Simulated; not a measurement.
# Rb3AlC2: a trial structure relaxed

Aim: relax Rb3AlC2 from this start, ScCo3B2 type (P6/mmm, No. 191), and see where it ends.

Computed with an electronic-structure code (DFT PBE, scalar-relativistic, plane waves, PAW, unless a step's input says otherwise).

1 further run of the same task is left out (set aside as unsound or not needed).

## 1. Starting point

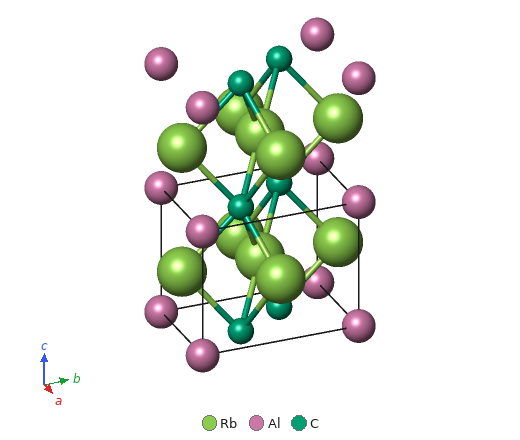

Start, viewed slightly off an axis; rubidium green, aluminium pink, carbon teal. 1×1×2 cells are drawn. Atoms on the faces are drawn again on the opposite ones.

As a file:

```cif
data_structure
_symmetry_space_group_name_H-M 'P 1'
_symmetry_Int_Tables_number 1
_cell_length_a 6.5852
_cell_length_b 6.5852
_cell_length_c 4.0098
_cell_angle_alpha 90.000
_cell_angle_beta 90.000
_cell_angle_gamma 120.000
_cell_volume 150.59
loop_
_atom_site_label
_atom_site_type_symbol
_atom_site_fract_x
_atom_site_fract_y
_atom_site_fract_z
_atom_site_occupancy
Rb1 Rb 0.50000 0.00000 0.50000 1
Rb2 Rb 0.50000 0.50000 0.50000 1
Rb3 Rb 0.00000 0.50000 0.50000 1
Al1 Al 0.00000 0.00000 0.00000 1
C1 C 0.33333 0.66667 0.00000 1
C2 C 0.66667 0.33333 0.00000 1
```

## 2. A first look at the start

input.yaml

```yaml
crystal:
  lattice:
    - [6.5852063451, 0.0, 0.0]
    - [-3.2926031726, 5.702955984, 0.0]
    - [0.0, 0.0, 4.0098499003]
  atoms:
    - { symbol: Rb, position: [0.5, 0.0, 0.5] }
    - { symbol: Rb, position: [0.5, 0.5, 0.5] }
    - { symbol: Rb, position: [0.0, 0.5, 0.5] }
    - { symbol: Al, position: [0.0, 0.0, 0.0] }
    - { symbol: C, position: [0.3333333333, 0.6666666667, 0.0] }
    - { symbol: C, position: [0.6666666667, 0.3333333333, 0.0] }
basis:
  ecutwfc: 420
kpoints:
  mp_grid: { grid: [3, 3, 4] }
hamiltonian:
  xc: pbe
scf:
  occupations: { method: gaussian, width: 0.1 }
  lower_state_search: "off"
output:
  forces: true
  stress: true
  eigenvalues: true
```

Started as:

```console
$ dft run input.yaml --threads 1 --pin off --max-ram 2560MiB --backend cpu --events-out ev --progress --plain --runs-dir out
```

Log (excerpt; [...] marks lines left out):

```text
Warning: RAYON_NUM_THREADS=1 ignored (pool sized by the plan → 1); use --threads N
[...]
Pseudopotentials: kind: paw
Pseudopotential: Rb, paw, valence charge 9, recommended cutoff 420 eV (normal), Rb.paw
Pseudopotential: Al, paw, valence charge 3, recommended cutoff 420 eV (normal), Al.paw
Pseudopotential: C, paw, valence charge 4, recommended cutoff 420 eV (normal), C.paw
Functional definition: PBE
[...]
Crystal: 6 atoms, lattice volume = 150.590 Å³
Basis set: ecut = 420 eV, 2893 PW (Γ), exchange–correlation on 90×90×54 points (8 copies of the dense FFT grid, shifted against one another)
Bands: 25, of which v1, the nominal top of the filled ones, is band 19 counted from 1 (18 counted from 0)
Symmetry: 24 space group operations
Space group: P6/mmm (ITA 191), of the structure as read, at distance tolerance 5.3e-5 Å
k-points: 9 of 36
[...]
SCF iter   1: F=—  HF=-10828.478986 eV  |F-HF|=—  |Δ(HF+E_count)|=         —  Δρ=4.60e-3  dr2=9.69e-2  ethr=1.77e-3  ⟨swp⟩=9.4  Hψ=1175  notcnv=0
[...]
SCF iter   7: F=-10828.468203 eV  HF=-10828.468203 eV  |F-HF|=5.49e-9  |Δ(HF+E_count)|=   8.49e-8  Δρ=2.72e-6  dr2=2.21e-8  ethr=2.63e-10  ⟨swp⟩=6.8  Hψ=993  notcnv=0
[...]
SCF converged after 7 iterations
Free energy (F): -10828.468203 eV
[...]
E sigma→0 (E₀):  -10828.443227 eV
Entropy (-TS):   -0.049952 eV (-8.325 meV/atom)
Fermi energy:    5.750360 eV
[...]
--- Forces (eV/Å), atoms counted from 1 ---
  atom   1  Rb     0.00000000     0.00000000     0.00000000
  atom   2  Rb    -0.00000000     0.00000000     0.00000000
  atom   3  Rb    -0.00000000    -0.00000000     0.00000000
  atom   4  Al     0.00000000    -0.00000000     0.00000000
  atom   5  C     -0.00000000    -0.00000000     0.00000000
  atom   6  C      0.00000000     0.00000000     0.00000000
[...]
--- Stress (GPa, compression-positive) ---
        4.985040      -0.000000       0.000000
       -0.000000       4.985040       0.000000
        0.000000       0.000000       5.352466
  P = ⅓ Tr σ = 5.1075 GPa (51.075 kbar)
--- Band table (eV; the first three rows and the last of 9) ---
  k-point 0: bands = ["-21.1551", "-20.8142", "-20.8142", "-7.1948", "-5.8575", "-5.8575", "-5.1585", "-4.6312", "-4.6312", "-4.5829", "-4.3221", "-4.3221", "-2.9899", "-1.2626", "0.9774", "4.5852", "4.5852", "4.6516", "5.6427", "5.6427", "6.5747", "7.7182", "7.7182", "9.0906", "9.1659"]
[...]
```

It took 2 s on 1 thread of Arm Neoverse V2, shared host; peak memory 0.35 GiB.

From the probe: pressure 5.1 GPa, largest force 0.00 eV/Å, gap on this mesh none (metal). With stress or forces this large, a rough relaxation on a coarse mesh goes ahead of the careful one.

## 3. Coarse relaxation

Changes to input.yaml since step 2:

```diff
@@ -9,5 +9,5 @@
     - { symbol: Rb, position: [0.0, 0.5, 0.5] }
-    - { symbol: Al, position: [0.0, 0.0, 0.0] }
-    - { symbol: C, position: [0.3333333333, 0.6666666667, 0.0] }
-    - { symbol: C, position: [0.6666666667, 0.3333333333, 0.0] }
+    - { symbol: Al, position: [0.0, 0.0, 0.0], spin: -0.26 }
+    - { symbol: C, position: [0.3333333333, 0.6666666667, 0.0], spin: 1.99 }
+    - { symbol: C, position: [0.6666666667, 0.3333333333, 0.0], spin: 1.99 }
 basis:
@@ -25 +25,9 @@
   eigenvalues: true
+  populations: true
+magnetization:
+  spin_polarized: true
+relax:
+  adjacent_minimum: "off"
+  f_tol: 0.04
+  max_steps: 70
+  cell: { stress_tol: 0.4 }
```

Started as:

```console
$ dft run input.yaml --threads 1 --pin off --max-ram 2560MiB --backend cpu --events-out ev --progress --plain --runs-dir out
```

Log:

```text
Warning: RAYON_NUM_THREADS=1 ignored (pool sized by the plan → 1); use --threads N
Engine: dft, aarch64-unknown-linux-gnu
[... 5 set-up lines as earlier in the session ...]
  parameter kappa = 0.804
  parameter beta = 0.06672455060314922
  exchange = pbe_x(kappa = kappa, mu = beta*pi^2/3)
  correlation = pbe_c(beta = beta)
Crystal: 6 atoms, lattice volume = 150.590 Å³
Basis set: ecut = 420 eV, 2893 PW (Γ), exchange–correlation on 90×90×54 points (8 copies of the dense FFT grid, shifted against one another)
Bands: 28, of which v1, the nominal top of the filled ones, is band 19 counted from 1 (18 counted from 0)
[... 2 set-up lines as earlier in the session ...]
Magnetic group: BNS 191.233 (UNI 1463), of the structure as read, at distance tolerance 5.3e-5 Å
k-points: 9 of 36
Non-local potential: Rb, projectors of the file, l = 0: 3, l = 1: 2, l = 2: 2
Non-local potential: Al, projectors of the file, l = 0: 2, l = 1: 2, l = 2: 1
Non-local potential: C, projectors of the file, l = 0: 2, l = 1: 2, l = 2: 1
PAW form: soft (Blöchl's): semilocal exchange-correlation on the pseudo side does not see the compensation charge
PAW one-centre angular grid: Rb, 110 points (default); XC on 64 Gauss nodes
PAW one-centre angular grid: Al, 110 points (default); XC on 64 Gauss nodes
PAW one-centre angular grid: C, 110 points (default); XC on 64 Gauss nodes
Initial density: superposition of atomic densities (chi_scale 0.1, normalization cell, long waves kept (reshape's long-wave potential 0.01 eV rms))
Starting moments: Σ|m| = 4.24 μB on 3 of 6 sites
Initial wavefunctions: pseudopotential atomic-orbital guess
Functional: x = pbe(κ = 0.804, μ = 0.2195149727645171), c = pbe(β = 0.06672455060314922)
SCF iter   1: F=—  HF=-10829.780228 eV  |F-HF|=—  |Δ(HF+E_count)|=         —  Δρ=1.85e-2 (↑1.85e-2 ↓1.34e-2)  dr2=5.51e0  dr2_m=4.75e-2  M=4.067 μB ∫|m|=4.402 μB  β_m=0.30  ethr=3.10e-3  ⟨swp⟩=9.8  Hψ=2757  notcnv=0
preconditioner: auto → Kerker (q_TF=auto, 2.169 Å⁻¹)  [metal: Δε(μ)=0.059 eV  Ē_g=11.014 eV  σ=0.100 eV  W_gap=0.30  n_scr=26 (ndim 8)  ℏωp=17.1 eV  f_vac=0.000  D(μ)=4.66/eV (n_scr^D=32)]
spin=Collinear: Kerker preconditioning applied to the charge; magnetization (m = ρ↑ − ρ↓) channel mixes plain (no charge-response kernel on spin).
SCF iter   2: F=—  HF=-10829.279906 eV  |F-HF|=—  |Δ(HF+E_count)|=   5.00e-1  Δρ=1.12e-2 (↑1.12e-2 ↓6.06e-3)  dr2=1.31e0  dr2_m=4.51e-2  M=4.375 μB ∫|m|=4.711 μB  β_m=0.30  ethr=3.10e-3  ⟨swp⟩=2.1  Hψ=753  notcnv=0  defer=15
SCF iter   3: F=—  HF=-10829.148439 eV  |F-HF|=—  |Δ(HF+E_count)|=   1.31e-1  Δρ=6.56e-3 (↑6.56e-3 ↓5.18e-3)  dr2=2.14e-1  dr2_m=2.77e-2  M=4.421 μB ∫|m|=4.849 μB  β_m=0.30  ethr=3.10e-3  ⟨swp⟩=1.9  Hψ=541  notcnv=0  defer=19
SCF iter   4: F=—  HF=-10829.124478 eV  |F-HF|=—  |Δ(HF+E_count)|=   2.40e-2  Δρ=4.35e-3 (↑3.27e-3 ↓4.35e-3)  dr2=2.56e-2  dr2_m=1.62e-2  M=4.356 μB ∫|m|=4.908 μB  β_m=1.00  ethr=5.62e-4  ⟨swp⟩=2.9  Hψ=818  notcnv=0  defer=48
SCF iter   5: F=—  HF=-10829.154151 eV  |F-HF|=—  |Δ(HF+E_count)|=   2.97e-2  Δρ=1.72e-3 (↑1.72e-3 ↓1.39e-3)  dr2=3.38e-3  dr2_m=2.56e-3  M=4.430 μB ∫|m|=5.065 μB  β_m=1.00  ethr=6.75e-5  ⟨swp⟩=2.0  Hψ=793  notcnv=0  defer=48
SCF iter   6: F=—  HF=-10829.161226 eV  |F-HF|=—  |Δ(HF+E_count)|=   7.08e-3  Δρ=7.64e-4 (↑7.64e-4 ↓5.38e-4)  dr2=1.37e-3  dr2_m=4.11e-4  M=4.441 μB ∫|m|=5.130 μB  β_m=1.00  ethr=8.90e-6  ⟨swp⟩=2.0  Hψ=569  notcnv=0  defer=48
SCF iter   7: F=—  HF=-10829.164712 eV  |F-HF|=—  |Δ(HF+E_count)|=   3.49e-3  Δρ=2.96e-4 (↑2.96e-4 ↓2.89e-4)  dr2=2.06e-4  dr2_m=9.25e-5  M=4.443 μB ∫|m|=5.165 μB  β_m=0.30  ethr=3.60e-6  ⟨swp⟩=2.0  Hψ=561  notcnv=0  defer=48
Mixer restart at iter 7: flushing history
spin-set hold released at iteration 7 (site moments contracting): the magnetisation degrees of freedom join the quasi-Newton model from the next iteration; the mixer history was flushed
SCF iter   8: F=—  HF=-10829.166491 eV  |F-HF|=—  |Δ(HF+E_count)|=   1.78e-3  Δρ=2.55e-4 (↑2.55e-4 ↓2.43e-4)  dr2=1.36e-4  dr2_m=6.94e-5  M=4.443 μB ∫|m|=5.171 μB  β_m=0.65  ethr=5.42e-7  ⟨swp⟩=2.1  Hψ=539  notcnv=0  defer=48
SCF iter   9: F=—  HF=-10829.168413 eV  |F-HF|=—  |Δ(HF+E_count)|=   1.92e-3  Δρ=1.07e-4 (↑8.01e-5 ↓1.07e-4)  dr2=2.92e-5  dr2_m=9.67e-6  M=4.444 μB ∫|m|=5.193 μB  β_m=0.82  ethr=3.59e-7  ⟨swp⟩=2.0  Hψ=742  notcnv=0  defer=48
SCF iter  10: F=—  HF=-10829.168446 eV  |F-HF|=—  |Δ(HF+E_count)|=   3.39e-5  Δρ=5.77e-5 (↑5.77e-5 ↓3.18e-5)  dr2=7.33e-6  dr2_m=2.02e-6  M=4.445 μB ∫|m|=5.200 μB  β_m=0.91  ethr=7.68e-8  ⟨swp⟩=2.0  Hψ=633  notcnv=0  defer=48
SCF iter  11: F=—  HF=-10829.168450 eV  |F-HF|=—  |Δ(HF+E_count)|=   3.62e-6  Δρ=1.24e-5 (↑1.24e-5 ↓6.71e-6)  dr2=1.79e-6  dr2_m=3.24e-8  M=4.445 μB ∫|m|=5.204 μB  β_m=0.94  ethr=1.93e-8  ⟨swp⟩=2.1  Hψ=668  notcnv=0  defer=48
SCF iter  12: F=—  HF=-10829.168450 eV  |F-HF|=—  |Δ(HF+E_count)|=   2.08e-7  Δρ=4.91e-6 (↑4.91e-6 ↓4.36e-6)  dr2=1.91e-7  dr2_m=1.61e-8  M=4.445 μB ∫|m|=5.203 μB  β_m=0.97  ethr=4.71e-9  ⟨swp⟩=2.0  Hψ=496  notcnv=0  defer=48
SCF iter  13: F=-10829.168450 eV  HF=-10829.168450 eV  |F-HF|=1.77e-9  |Δ(HF+E_count)|=   6.99e-8  Δρ=1.01e-6 (↑1.01e-6 ↓5.32e-7)  dr2=5.26e-9  dr2_m=2.98e-10  M=4.445 μB ∫|m|=5.203 μB  ethr=2.63e-10  ⟨swp⟩=11.4  Hψ=2235  notcnv=0
SCF 1 converged in 13 iterations: F = -10829.168450 eV  dr2 = 5.26e-9
relax step   1: F+E_penalty+E_count = -10829.16844995 eV  Δ(F+E_penalty+E_count) = +0.000e0 eV  max|allowed force component| = 1.480e-16 eV/Å  Δτ_max = 0.0000 Å  P = +8.537 GPa  Ω = 150.590 Å³  (13 SCF iters, dr2 threshold 1.00e-7 eV, accepted)
[... from here on, the SCF cycles and remarks between the steps are left out ...]
relax step   2: F+E_penalty+E_count = -10829.96932286 eV  Δ(F+E_penalty+E_count) = -8.009e-1 eV  max|allowed force component| = 5.705e-17 eV/Å  Δτ_max = 0.0000 Å  P = +3.733 GPa  Ω = 172.492 Å³  energy of the carried Pulay correction = -8.354e-3 eV  (9 SCF iters, dr2 threshold 6.00e-7 eV, accepted)
relax step   3: F+E_penalty+E_count = -10830.31190776 eV  Δ(F+E_penalty+E_count) = -3.426e-1 eV  max|allowed force component| = 5.089e-17 eV/Å  Δτ_max = 0.0000 Å  P = +1.654 GPa  Ω = 190.430 Å³  energy of the carried Pulay correction = -1.439e-2 eV  (9 SCF iters, dr2 threshold 6.00e-7 eV, accepted)
relax step   4: F+E_penalty+E_count = -10830.48596161 eV  Δ(F+E_penalty+E_count) = -1.741e-1 eV  max|allowed force component| = 8.327e-17 eV/Å  Δτ_max = 0.0000 Å  P = +0.555 GPa  Ω = 205.391 Å³  energy of the carried Pulay correction = -1.895e-2 eV  (9 SCF iters, dr2 threshold 6.00e-7 eV, accepted)
relax step   5: F+E_penalty+E_count = -10830.55163728 eV  Δ(F+E_penalty+E_count) = -6.568e-2 eV  max|allowed force component| = 3.547e-17 eV/Å  Δτ_max = 0.0000 Å  P = -0.167 GPa  Ω = 217.860 Å³  energy of the carried Pulay correction = -2.247e-2 eV  (9 SCF iters, dr2 threshold 6.00e-7 eV, accepted)
relax step   6: F+E_penalty+E_count = -10830.55511556 eV  Δ(F+E_penalty+E_count) = -3.478e-3 eV  max|allowed force component| = 6.476e-17 eV/Å  Δτ_max = 0.0000 Å  P = -0.137 GPa  Ω = 217.886 Å³  energy of the carried Pulay correction = -2.247e-2 eV  (5 SCF iters, dr2 threshold 4.91e-7 eV, accepted)
relax step   7: F+E_penalty+E_count = -10830.70930606 eV  Δ(F+E_penalty+E_count) = -1.542e-1 eV  max|allowed force component| = 8.327e-17 eV/Å  Δτ_max = 0.0000 Å  P = +0.467 GPa  Ω = 217.886 Å³  stress off target by 7.01e-1 GPa  SCF on the basis re-selected at this cell (its energy is not comparable with the rows above)  (7 SCF iters)
relax step   8: F+E_penalty+E_count = -10830.73812217 eV  Δ(F+E_penalty+E_count) = -2.882e-2 eV  max|allowed force component| = 4.626e-17 eV/Å  Δτ_max = 0.0000 Å  P = -0.028 GPa  Ω = 229.167 Å³  energy of the carried Pulay correction = -3.944e-3 eV  (7 SCF iters, dr2 threshold 6.00e-7 eV, accepted)
relax step   9: F+E_penalty+E_count = -10830.74262807 eV  Δ(F+E_penalty+E_count) = -4.506e-3 eV  max|allowed force component| = 4.626e-17 eV/Å  Δτ_max = 0.0000 Å  P = -0.024 GPa  Ω = 229.167 Å³  stress off target by 1.98e-1 GPa  SCF on the basis re-selected at this cell (its energy is not comparable with the rows above)  (5 SCF iters)
basis re-selected at this cell: Δ(F+E_penalty+E_count) = -4.506e-3 eV, ΔP = +0.003 GPa vs the last step (what re-selecting the basis moved, of the pressure what is left beyond the Pulay correction that the steps carried, after the strain that the cell walked since its last selection, with what the two solves' SCF thresholds leave and, on support functions, any second-order correction that the steps lacked; it is no measure of the basis error at this ecutwfc). The dense FFT grid was sized anew with the basis: this SCF ran on 60×60×27 points, the steps before it on 54×54×30, so part of this shift can come from that change (see relax.cell in the input reference). This SCF's stress stands 1.98e-1 GPa from its target on what of the cell is left free (relax.cell.stress_tol is 4.00e-1 GPa) and its largest allowed force component is 4.63e-17 eV/Å (relax.f_tol is 4.00e-2 eV/Å): within both
SCF converged after 5 iterations
Magnetization: 4.5000 μB (21.2500 up, 16.7500 down)
Absolute magnetization: 6.3235 μB (∫|ρ↑−ρ↓|, with the PAW one-centre terms)
Spin contamination: 0.8806 ħ² per cell (⟨S²⟩ above its minimum at these occupations)
Per-site moments (μB) at R_I (Å): [(0.06365865650481803, 1.2725676855870562), (0.06365865650481804, 1.2725676855870558), (0.06365865650481764, 1.2725676855870558), (-0.44933619922725476, 1.6529051557792476), (2.1385248189578623, 1.2725676855870558), (2.1385248189578623, 1.2725676855870558)]
Free energy (F): -10830.742628 eV
Harris-Foulkes:  -10830.742628 eV  (|F-HF|=1.12e-9)
Internal energy: -10830.736303 eV  (E = F + TS)
E sigma→0 (E₀):  -10830.739466 eV
Entropy (-TS):   -0.006325 eV (-1.054 meV/atom)
Fermi energy:    2.991425 eV
--- Per-component energies (eV) ---
  E_band       = -304.509945
  E_kinetic    = 756.282394
  E_local      = -2340.289016  (includes V_loc(G=0)·N_el)
  E_nonlocal   = 587.710880
  E_hartree    = 682.251447
  E_xc         = -519.786837
  E_vxc        = -547.973980  (∫ρ·V_xc dr)
  E_paw        = -8516.950321  (= ΣΔE_a)
  E_vpaw       = -124.743190  (= ΣTr[D̂ρ^β])
  E_aug_tail   = 0.000003  (compensation charges beyond the density's cutoff)
  E_ewald      = -1479.954854
  E_smearing   = -0.006325  (= −TS)
  E_closure    = -0.000000  (closes the sum)
  Σ components = -10830.742628   (vs F -10830.742628, Δ=0.00e0)
--- Forces (eV/Å), atoms counted from 1 ---
  atom   1  Rb     0.00000000     0.00000000     0.00000000
  atom   2  Rb     0.00000000     0.00000000     0.00000000
  atom   3  Rb    -0.00000000     0.00000000     0.00000000
  atom   4  Al    -0.00000000     0.00000000     0.00000000
  atom   5  C      0.00000000    -0.00000000     0.00000000
  atom   6  C     -0.00000000     0.00000000     0.00000000
  max |Σ_I F_I| component: 9.25e-18 eV/Å
--- Stress (GPa, compression-positive) ---
        0.062795       0.000000       0.000000
       -0.000000       0.062795       0.000000
        0.000000       0.000000      -0.198365
  P = ⅓ Tr σ = -0.0243 GPa (-0.243 kbar)
--- Band table (eV; the first three rows and the last of 18) ---
  k-point 0 ↑: bands = ["-24.3494", "-24.3119", "-24.3119", "-9.2550", "-8.6347", "-8.6347", "-8.3740", "-8.2901", "-8.2793", "-8.2793", "-8.2064", "-8.2064", "-6.7257", "-5.7794", "-1.2999", "1.1234", "1.1234", "1.7608", "1.9210", "1.9210", "2.2929", "3.9003", "3.9003", "5.5182", "6.5593", "6.6703", "6.6703", "6.8818"]
[... 3 lines left out ...]
--- Relaxed structure (7 steps of the walk, 7 accepted, 2 SCFs on fresh bases) ---
  F+E_penalty+E_count = -10830.74262807 eV   max|allowed force component| = 4.626e-17 eV/Å   (the final SCF, on the basis selected at the relaxed cell)
  cell:  # Å, volume = 229.1667 Å³
    - [8.126404784350695, 3.562376569046363e-11, 0.0]
    - [-4.063202392206199, 7.037672984665294, 0.0]
    - [0.0, 0.0, 4.007042801889085]
  atoms:
    - { symbol: Rb, position: [0.5, -4.0389678347315804e-28, 0.5] }
    - { symbol: Rb, position: [0.5, 0.49999999999999994, 0.5] }
    - { symbol: Rb, position: [0.0, 0.5, 0.5] }
    - { symbol: Al, position: [5.7036204481100494e-36, 3.283265547927827e-36, 0.0] }
    - { symbol: C, position: [0.3333333333333333, 0.6666666666666666, 0.0] }
    - { symbol: C, position: [0.6666666666666667, 0.33333333333333337, 0.0] }
--- Löwdin populations: 6 sites ---
  site symbol       q [e]    m [muB]
     0     Rb      8.2720    -0.0126
     1     Rb      8.2720    -0.0126
     2     Rb      8.2720    -0.0126
     3     Al      3.3985    -0.8505
     4      C      4.7944     2.6529
     5      C      4.7944     2.6529
  spilling = 0.005179 (of n_electrons = 38.000000)
```

Run time: 46 s. Hardware: 1 thread of Arm Neoverse V2, shared host; peak memory 0.49 GiB.

Step by step:

```csv
step,E - E(step 1) (eV/cell),largest force component (eV/Å),pressure (GPa),volume (Å³)
1,0.0000,0.0000,8.54,150.59
2,-0.8009,0.0000,3.73,172.49
3,-1.1435,0.0000,1.65,190.43
4,-1.3175,0.0000,0.55,205.39
5,-1.3832,0.0000,-0.17,217.86
6,-1.3867,0.0000,-0.14,217.89
7,-1.5409,0.0000,0.47,217.89
8,-1.5697,0.0000,-0.03,229.17
9,-1.5742,0.0000,-0.02,229.17
```

Step 1 is the start. Steps 7, 9 each repeat the geometry before them on a plane-wave basis chosen anew, so the energy can jump there without any move.

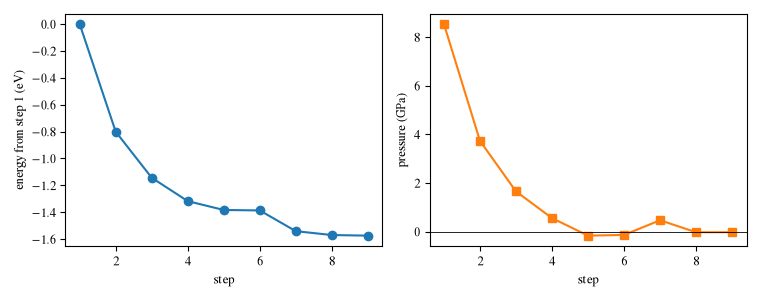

Energy and pressure along the relaxation.

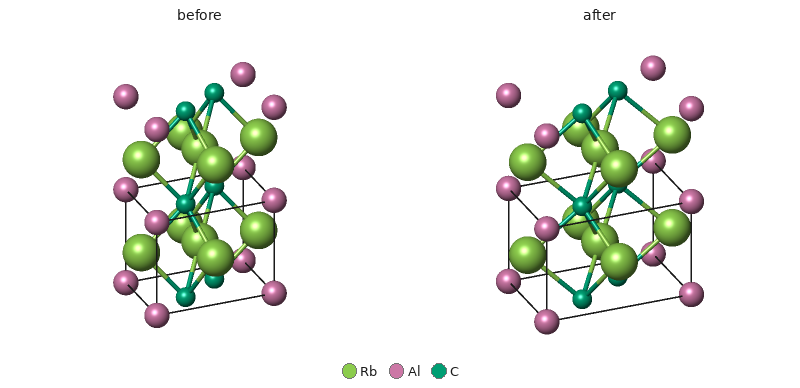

The structure before (left) and after (right) the relaxation, drawn at the same scale.

|  | before | after | change |
| --- | --- | --- | --- |
| a (Å) | 6.585 | 8.126 | +23.4 % |
| b (Å) | 6.585 | 8.126 | +23.4 % |
| c (Å) | 4.010 | 4.007 | -0.1 % |
| volume (Å³/atom) | 25.10 | 38.19 | +52.2 % |
| shortest distance (Å) | 2.763 | 3.085 | +11.7 % |
| space group (0.01 Å) | P6/mmm | P6/mmm | same |

Forces and stress were held to the start's 24 operations: a distortion of lower symmetry was not tested.

By site:

```tsv
atom	moment in the atom's sphere (μB)	Löwdin electrons
Rb1	0.06	8.27
Rb2	0.06	8.27
Rb3	0.06	8.27
Al4	-0.45	3.40
C5	2.14	4.79
C6	2.14	4.79
```

The Löwdin counts miss 0.20 of the 38 electrons, which the atomic orbitals do not span, so they are no charges.

(Continued in part 2 of 2.)
